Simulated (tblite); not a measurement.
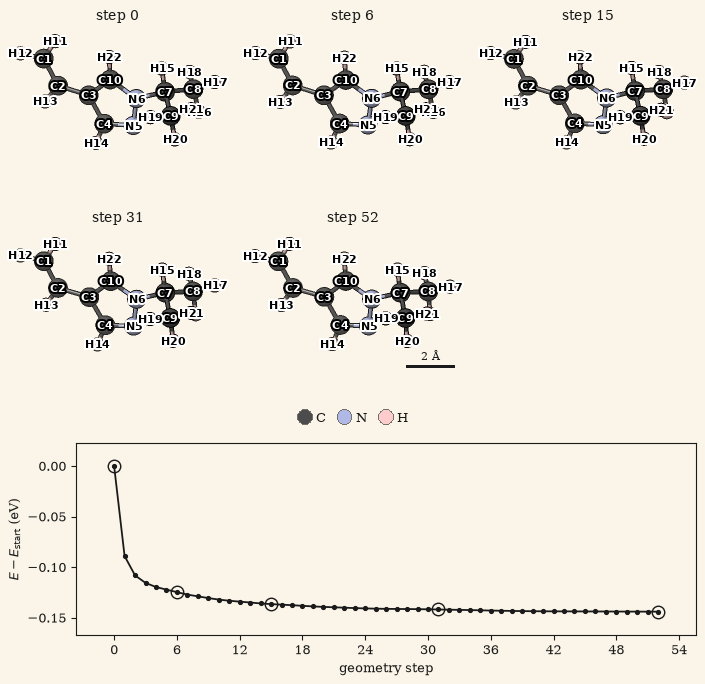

Frames of a relaxation of C$_{8}$H$_{12}$N$_{2}$, marked on the history of the run. Style: ball-and-stick. Shown at a tilt.

All numbers below come from tblite 0.8.0, GFN2-xTB geometry optimisation, gas phase. 

**Describe the path.**

H16 moves most after the best rigid fit: 0.16 Å. By element the largest moves are H 0.16 Å, N 0.09 Å, C 0.06 Å. Some distances before and after: C2–C3 1.408 → 1.444 Å, N6–C10 1.371 → 1.344 Å, C9–H21 1.107 → 1.087 Å, C4–N5 1.335 → 1.316 Å. Bond angles that change, for instance: C1–C2–H13 116.4° → 120.0°, C7–C9–H20 111.8° → 109.3°, C8–C7–H15 107.5° → 109.9°. Over 52 geometry steps the energy falls by 0.144 eV. From step 0 to 6: N and C atoms move most (0.03 Å), energy −0.125 eV. From step 6 to 15: H atoms move most (0.06 Å), energy −0.012 eV. From step 15 to 31: H16 moves most (0.05 Å), energy −0.005 eV. From step 31 to 52: H atoms move most (0.05 Å), energy −0.002 eV.

| step | E − E(0), eV |
| --- | --- |
| 0 | 0.0000 |
| 1 | -0.0889 |
| 2 | -0.1081 |
| 3 | -0.1155 |
| 4 | -0.1196 |
| 5 | -0.1222 |
| 6 | -0.1246 |
| 7 | -0.1271 |
| 8 | -0.1288 |
| 9 | -0.1305 |
| 10 | -0.1320 |
| 12 | -0.1340 |
| 14 | -0.1358 |
| 17 | -0.1375 |
| 19 | -0.1388 |
| 21 | -0.1396 |
| 23 | -0.1404 |
| 25 | -0.1410 |
| 28 | -0.1414 |
| 30 | -0.1416 |
| 32 | -0.1420 |
| 34 | -0.1424 |
| 37 | -0.1431 |
| 39 | -0.1434 |
| 41 | -0.1436 |
| 43 | -0.1437 |
| 45 | -0.1437 |
| 48 | -0.1438 |
| 50 | -0.1439 |
| 52 | -0.1440 |
